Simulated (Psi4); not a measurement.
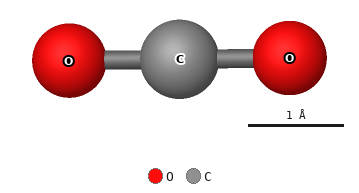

The structure as given in the input (ball-and-stick view, seen on its broad side).

# Frequency calculation of CO2 (part 1 of 2)

The run: frequency calculation of CO2, SMILES O=C=O. Method and program: SVWN-RPA/def2-SVP, RKS (Psi4 1.11).

The geometry was optimised with SVWN-RPA/def2-SVP, straightened.

Input file (co2.py)
```python
import psi4

psi4.set_memory(1600000000)
psi4.set_num_threads(1)
psi4.set_output_file('output.dat', False)

mol = psi4.geometry("""
0 1
O      0.00000000     0.00000000    -2.20158007
C      0.00000000     0.00000000     0.00000000
O      0.00000000     0.00000000     2.20158007
units au
""")

psi4.set_options(dict(reference='rks', t=298.15, rotational_symmetry_number=2))

e = psi4.frequency('svwn/def2-SVP')
print(f'svwn/def2-SVP energy: {e:.10f} Eh')
```

Hardware: 1 thread of Intel Xeon @ 2.50GHz (Skylake/Cascade Lake), 12 GiB of memory available, shared host.

Launched with:
```bash
python co2.py
```

Output
```
Psi4 1.11 release

gradient() will perform analytic gradient computation.

   => Loading Basis Set <=

    Name: DEF2-SVP
    Role: ORBITAL
    Keyword: BASIS

         ---------------------------------------------------------
                                   SCF
                              RKS Reference
                        1 Threads,   1525 MiB Core
         ---------------------------------------------------------

  ==> Geometry <==

    Molecular point group: d2h
    Full point group: D_inf_h

    Geometry (in Bohr), charge = 0, multiplicity = 1:

       Center              X                  Y                   Z               Mass
    ------------   -----------------  -----------------  -----------------  -----------------
         O            0.000000000000     0.000000000000    -2.201580070000    15.994914619570
         C            0.000000000000     0.000000000000     0.000000000000    12.000000000000
         O            0.000000000000     0.000000000000     2.201580070000    15.994914619570

  Running in d2h symmetry.

  Rotational constants: A = ************  B =      0.38825  C =      0.38825 [cm^-1]
  Rotational constants: A = ************  B =  11639.49242  C =  11639.49242 [MHz]
  Nuclear repulsion =   58.140061197047451

  Charge       = 0
  Multiplicity = 1
  Electrons    = 22
  Nalpha       = 11
  Nbeta        = 11

  ==> Algorithm <==

  SCF Algorithm Type is DF.
  DIIS enabled.
  MOM disabled.
  Fractional occupation disabled.
  Guess Type is SAD.
  Energy threshold   = 1.00e-08
  Density threshold  = 1.00e-08
  Integral threshold = 1.00e-12

  ==> Primary Basis <==

  Basis Set: DEF2-SVP
    Blend: DEF2-SVP
    Number of shells: 18
    Number of basis functions: 42
    Number of Cartesian functions: 45
    Spherical Harmonics?: true
    Max angular momentum: 2

  ==> DFT Potential <==

   => LibXC <=

    Version 7.1.2

   => Composite Functional: SVWN <=

    Slater exchange
    Vosko, Wilk & Nusair (VWN5_RPA)

    Deriv               =              1
    GGA                 =          FALSE
    Meta                =          FALSE

    Exchange Hybrid     =          FALSE
    MP2 Hybrid          =          FALSE

   => Exchange Functionals <=

    1.0000         XC_LDA_X

   => Correlation Functionals <=

    1.0000   XC_LDA_C_VWN_RPA

   => LibXC Density Thresholds  <==

    XC_LDA_C_VWN_RPA:  1.00E-15
    XC_LDA_X:  1.00E-15

   => Molecular Quadrature <=

    Radial Scheme          =       TREUTLER
    Pruning Scheme         =           NONE
    Nuclear Scheme         =       TREUTLER

    Blocking Scheme        =         OCTREE
    BS radius alpha        =              1
    Pruning alpha          =              1
    Radial Points          =             75
    Spherical Points       =            302
    Total Points           =          64536
    Total Blocks           =            553
    Max Points             =            255
    Max Functions          =             41
    Weights Tolerance      =       1.00E-15

   => Loading Basis Set <=

    Name: (DEF2-SVP AUX)
    Role: JKFIT
    Keyword: DF_BASIS_SCF

  ==> Integral Setup <==

  DFHelper Memory: AOs need 0.004 GiB; user supplied 1.100 GiB.
  SCF_SUBTYPE=INCORE selected. In-core MEM_DF algorithm will be used.
  Using in-core AOs.

  ==> MemDFJK: Density-Fitted J/K Matrices <==

    J tasked:                   Yes
    K tasked:                    No
    wK tasked:                   No
    Memory [MiB]:              1125
    Algorithm:                 Core
    Schwarz Cutoff:           1E-12
    Mask sparsity (%):       0.1134
    Fitting Condition:        1E-10

   => Auxiliary Basis Set <=

  Basis Set: (DEF2-SVP AUX)
    Blend: DEF2-UNIVERSAL-JKFIT
    Number of shells: 75
    Number of basis functions: 229
    Number of Cartesian functions: 275
    Spherical Harmonics?: true
    Max angular momentum: 4

  Cached 100.0% of DFT collocation blocks in 0.018 [GiB].

  Minimum eigenvalue in the overlap matrix is 9.7749178394E-03.
  Reciprocal condition number of the overlap matrix is 3.1610138805E-03.
    Using symmetric orthogonalization.

  ==> Pre-Iterations <==

  SCF Guess: Superposition of Atomic Densities via on-the-fly atomic UHF (no occupation information).

   -------------------------
    Irrep   Nso     Nmo
   -------------------------
     Ag        12      12
     B1g        2       2
     B2g        4       4
     B3g        4       4
     Au         1       1
     B1u        9       9
     B2u        5       5
     B3u        5       5
   -------------------------
    Total      42      42
   -------------------------

  ==> Iterations <==

                           Total Energy        Delta E     RMS |[F,P]|

   @DF-RKS iter SAD:  -187.20682399442046   -1.87207e+02   0.00000e+00
   @DF-RKS iter   1:  -187.34871324025232   -1.41889e-01   3.41456e-02 ADIIS/DIIS
   @DF-RKS iter   2:  -187.07531887269835    2.73394e-01   5.99897e-02 ADIIS/DIIS
   @DF-RKS iter   3:  -187.47439940321377   -3.99081e-01   7.45062e-03 ADIIS/DIIS
   @DF-RKS iter   4:  -187.48192334382796   -7.52394e-03   7.71151e-04 ADIIS/DIIS
   @DF-RKS iter   5:  -187.48200602534556   -8.26815e-05   5.50245e-05 DIIS
   @DF-RKS iter   6:  -187.48200637211747   -3.46772e-07   7.83757e-06 DIIS
   @DF-RKS iter   7:  -187.48200637890105   -6.78358e-09   1.65520e-07 DIIS
   @DF-RKS iter   8:  -187.48200637890423   -3.18323e-12   9.78965e-09 DIIS
  Energy and wave function converged.

  ==> Post-Iterations <==

   Electrons on quadrature grid:
      Ntotal   =   21.9999990443 ; deviation = -9.557e-07

    Orbital Energies [Eh]
    ---------------------

    Doubly Occupied:

       1B1u  -18.705964     1Ag   -18.705880     2Ag    -9.984348
       3Ag    -1.067356     2B1u   -1.033388     4Ag    -0.506146
       1B2u   -0.487433     1B3u   -0.487433     3B1u   -0.474888
       1B3g   -0.349487     1B2g   -0.349487

    Virtual:

       2B2u   -0.031615     2B3u   -0.031615     5Ag     0.006816
       4B1u    0.299104     3B3u    0.359880     3B2u    0.359880
       6Ag     0.397094     5B1u    0.676973     7Ag     0.733404
       2B2g    0.813107     2B3g    0.813107     6B1u    0.967116
       4B3u    1.004047     4B2u    1.004047     8Ag     1.159240
       1B1g    1.442355     9Ag     1.442355     3B3g    1.481753
       3B2g    1.481753     7B1u    1.489757     1Au     2.442708
       8B1u    2.442709     2B1g    2.558416    10Ag     2.558416
       5B2u    2.652268     5B3u    2.652268    11Ag     2.706685
       9B1u    3.409996     4B3g    3.419151     4B2g    3.419151
      12Ag     3.717775

    Final Occupation by Irrep:
             Ag   B1g   B2g   B3g    Au   B1u   B2u   B3u
    DOCC [     4,    0,    1,    1,    0,    3,    1,    1 ]
    NA   [     4,    0,    1,    1,    0,    3,    1,    1 ]
    NB   [     4,    0,    1,    1,    0,    3,    1,    1 ]

  @DF-RKS Final Energy:  -187.48200637890423

   => Energetics <=

    Nuclear Repulsion Energy =             58.1400611970474515
    One-Electron Energy =                -372.1199378940777933
    Two-Electron Energy =                 148.0375766421912545
    DFT Exchange-Correlation Energy =     -21.5397063240651221
    Empirical Dispersion Energy =           0.0000000000000000
    VV10 Nonlocal Energy =                  0.0000000000000000
    Total Energy =                       -187.4820063789042308

Computation Completed

Properties will be evaluated at   0.000000,   0.000000,   0.000000 [a0]

Properties computed using the SCF density matrix

 Multipole Moments:

 ------------------------------------------------------------------------------------
     Multipole            Electronic (a.u.)      Nuclear  (a.u.)        Total (a.u.)
 ------------------------------------------------------------------------------------

 L = 1.  Multiply by 2.5417464519 to convert [e a0] to [Debye]
 Dipole X            :          0.0000000            0.0000000            0.0000000
 Dipole Y            :          0.0000000            0.0000000            0.0000000
 Dipole Z            :          0.0000000            0.0000000            0.0000000
 Magnitude           :                                                    0.0000000

 ------------------------------------------------------------------------------------

	total time  =          1 seconds =       0.02 minutes

         ------------------------------------------------------------
                                   SCF GRAD
         ------------------------------------------------------------

  ==> Geometry <==

    Molecular point group: d2h
    Full point group: D_inf_h

    Geometry (in Bohr), charge = 0, multiplicity = 1:

       Center              X                  Y                   Z               Mass
    ------------   -----------------  -----------------  -----------------  -----------------
         O            0.000000000000     0.000000000000    -2.201580070000    15.994914619570
         C            0.000000000000     0.000000000000     0.000000000000    12.000000000000
         O            0.000000000000     0.000000000000     2.201580070000    15.994914619570

  Nuclear repulsion =   58.140061197047451

  ==> Basis Set <==

  Basis Set: DEF2-SVP
    Blend: DEF2-SVP
    Number of shells: 18
    Number of basis functions: 42
    Number of Cartesian functions: 45
    Spherical Harmonics?: true
    Max angular momentum: 2

  ==> DFJKGrad: Density-Fitted SCF Gradients <==

    Gradient:                    1
    J tasked:                  Yes
    K tasked:                   No
    wK tasked:                  No
    Integrals threads:           1
    Memory [MiB]:             1144
    Schwarz Cutoff:          1E-12
    Fitting Condition:       1E-10

   => Auxiliary Basis Set <=

  Basis Set: (DEF2-SVP AUX)
    Blend: DEF2-UNIVERSAL-JKFIT
    Number of shells: 75
    Number of basis functions: 229
    Number of Cartesian functions: 275
    Spherical Harmonics?: true
    Max angular momentum: 4

  ==> DFT Potential <==

   => LibXC <=

    Version 7.1.2

   => Composite Functional: SVWN <=

    Slater exchange
    Vosko, Wilk & Nusair (VWN5_RPA)

    Deriv               =              1
    GGA                 =          FALSE
    Meta                =          FALSE

    Exchange Hybrid     =          FALSE
    MP2 Hybrid          =          FALSE

   => Exchange Functionals <=

    1.0000         XC_LDA_X

   => Correlation Functionals <=

    1.0000   XC_LDA_C_VWN_RPA

   => LibXC Density Thresholds  <==

    XC_LDA_C_VWN_RPA:  1.00E-15
    XC_LDA_X:  1.00E-15

   => Molecular Quadrature <=

    Radial Scheme          =       TREUTLER
    Pruning Scheme         =           NONE
    Nuclear Scheme         =       TREUTLER

    Blocking Scheme        =         OCTREE
    BS radius alpha        =              1
    Pruning alpha          =              1
    Radial Points          =             75
    Spherical Points       =            302
    Total Points           =          64536
    Total Blocks           =            553
    Max Points             =            255
    Max Functions          =             41
    Weights Tolerance      =       1.00E-15

  -Total Gradient:
     Atom            X                  Y                   Z
    ------   -----------------  -----------------  -----------------
       1        0.000000000000    -0.000000000000     0.000046383496
       2        0.000000000000     0.000000000000     0.000000000000
       3        0.000000000000    -0.000000000000    -0.000046383496

	total time  =          0 seconds =       0.00 minutes

  Based on options and gradient (rms=2.19E-05), recommend projecting translations and projecting rotations.
hessian() will perform analytic frequency computation.

   => Loading Basis Set <=

    Name: DEF2-SVP
    Role: ORBITAL
    Keyword: BASIS

         ---------------------------------------------------------
                                   SCF
                              RKS Reference
                        1 Threads,   1525 MiB Core
         ---------------------------------------------------------

  ==> Geometry <==

    Molecular point group: d2h
    Full point group: D_inf_h

    Geometry (in Bohr), charge = 0, multiplicity = 1:

       Center              X                  Y                   Z               Mass
    ------------   -----------------  -----------------  -----------------  -----------------
         O            0.000000000000     0.000000000000    -2.201580070000    15.994914619570
         C            0.000000000000     0.000000000000     0.000000000000    12.000000000000
         O            0.000000000000     0.000000000000     2.201580070000    15.994914619570

  Running in d2h symmetry.

  Rotational constants: A = ************  B =      0.38825  C =      0.38825 [cm^-1]
  Rotational constants: A = ************  B =  11639.49242  C =  11639.49242 [MHz]
  Nuclear repulsion =   58.140061197047451

  Charge       = 0
  Multiplicity = 1
  Electrons    = 22
  Nalpha       = 11
  Nbeta        = 11

  ==> Algorithm <==

  SCF Algorithm Type is DF.
  DIIS enabled.
  MOM disabled.
  Fractional occupation disabled.
  Guess Type is SAD.
  Energy threshold   = 1.00e-08
  Density threshold  = 1.00e-08
  Integral threshold = 1.00e-12

  ==> Primary Basis <==

  Basis Set: DEF2-SVP
    Blend: DEF2-SVP
    Number of shells: 18
    Number of basis functions: 42
    Number of Cartesian functions: 45
    Spherical Harmonics?: true
    Max angular momentum: 2

  ==> DFT Potential <==

   => LibXC <=

    Version 7.1.2

   => Composite Functional: SVWN <=

    Slater exchange
    Vosko, Wilk & Nusair (VWN5_RPA)

    Deriv               =              1
    GGA                 =          FALSE
    Meta                =          FALSE

    Exchange Hybrid     =          FALSE
    MP2 Hybrid          =          FALSE

   => Exchange Functionals <=

    1.0000         XC_LDA_X

   => Correlation Functionals <=

    1.0000   XC_LDA_C_VWN_RPA

   => LibXC Density Thresholds  <==

    XC_LDA_C_VWN_RPA:  1.00E-15
    XC_LDA_X:  1.00E-15

   => Molecular Quadrature <=

    Radial Scheme          =       TREUTLER
    Pruning Scheme         =           NONE
    Nuclear Scheme         =       TREUTLER

    Blocking Scheme        =         OCTREE
    BS radius alpha        =              1
    Pruning alpha          =              1
    Radial Points          =             75
    Spherical Points       =            302
    Total Points           =          64536
    Total Blocks           =            553
    Max Points             =            255
    Max Functions          =             41
    Weights Tolerance      =       1.00E-15

   => Loading Basis Set <=

    Name: (DEF2-SVP AUX)
    Role: JKFIT
    Keyword: DF_BASIS_SCF

  ==> Integral Setup <==

  DFHelper Memory: AOs need 0.004 GiB; user supplied 1.100 GiB.
  SCF_SUBTYPE=INCORE selected. In-core MEM_DF algorithm will be used.
  Using in-core AOs.

  ==> MemDFJK: Density-Fitted J/K Matrices <==

    J tasked:                   Yes
    K tasked:                    No
    wK tasked:                   No
    Memory [MiB]:              1125
    Algorithm:                 Core
    Schwarz Cutoff:           1E-12
    Mask sparsity (%):       0.1134
    Fitting Condition:        1E-10

   => Auxiliary Basis Set <=

  Basis Set: (DEF2-SVP AUX)
    Blend: DEF2-UNIVERSAL-JKFIT
    Number of shells: 75
    Number of basis functions: 229
    Number of Cartesian functions: 275
    Spherical Harmonics?: true
    Max angular momentum: 4

  Cached 100.0% of DFT collocation blocks in 0.018 [GiB].

  Minimum eigenvalue in the overlap matrix is 9.7749178394E-03.
  Reciprocal condition number of the overlap matrix is 3.1610138805E-03.
    Using symmetric orthogonalization.

  ==> Pre-Iterations <==

  SCF Guess: Superposition of Atomic Densities via on-the-fly atomic UHF (no occupation information).

   -------------------------
    Irrep   Nso     Nmo
   -------------------------
     Ag        12      12
     B1g        2       2
     B2g        4       4
     B3g        4       4
     Au         1       1
     B1u        9       9
     B2u        5       5
     B3u        5       5
   -------------------------
    Total      42      42
   -------------------------

  ==> Iterations <==

                           Total Energy        Delta E     RMS |[F,P]|
```

Time and hardware: the Psi4 run behind this (3 atoms in its input) took 9.9 s on one thread of Intel Xeon Platinum 8259CL (Skylake/Cascade Lake). The machine was shared with other jobs.
